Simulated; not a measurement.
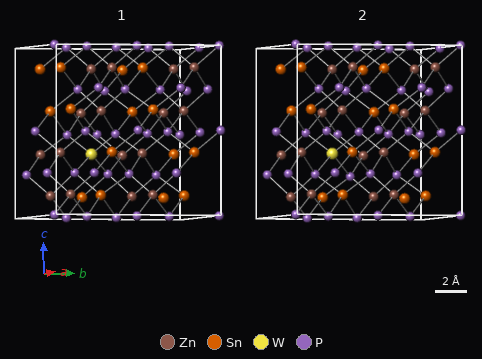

Two geometries of a defect cell of composition Zn16Sn15WP32 (cell charge −1), drawn at one scale. One is the start of a relaxation, the other its converged end. Style: ball-and-stick. Shown: the cell of the calculation (origin shifted), from a free direction.

Method: DFT, PBEsol, PAW, plane waves. Set-up: plane-wave cutoff 420 eV; k-point mesh 1 × 1 × 1; mesh shifted by (0.25, 0.25, 0.25); collinear spin; atoms relaxed in a fixed cell; force threshold 0.03 eV/Å; at most 80 steps.

**Which of the two is the end point?**

Structure 1 is the relaxed one. The atoms of the start lie slightly off their symmetric places, so part of the fall in energy undoes that. The atom that moves furthest is a P atom (0.23 Å along [−1 −1 −1]). By element the largest moves are P 0.23 Å, Sn 0.09 Å, Zn 0.09 Å, W 0.04 Å. The cell stays as it was. Some distances before and after: P–W 2.580 → 2.324 Å, P–W 2.540 → 2.333 Å, P–W 2.522 → 2.326 Å, P–Sn 2.469 → 2.546 Å. Bond angles that change, for instance: P–Sn–P 106.6° → 114.7°, Zn–P–Sn 111.9° → 105.5°, Zn–P–Sn 110.6° → 104.4°. The energy falls by 1.488 eV per cell of the calculation in 4 geometry steps. Largest force component: 1.8 eV/Å at the start, 0.014 eV/Å at the end. The run took 12 s on 1 × NVIDIA GB200 with 8 threads of Arm Neoverse-V2, peak memory 2.2 GiB.

Limits of the set-up: the cell is charged, on a uniform background, and energies carry no finite-size correction.
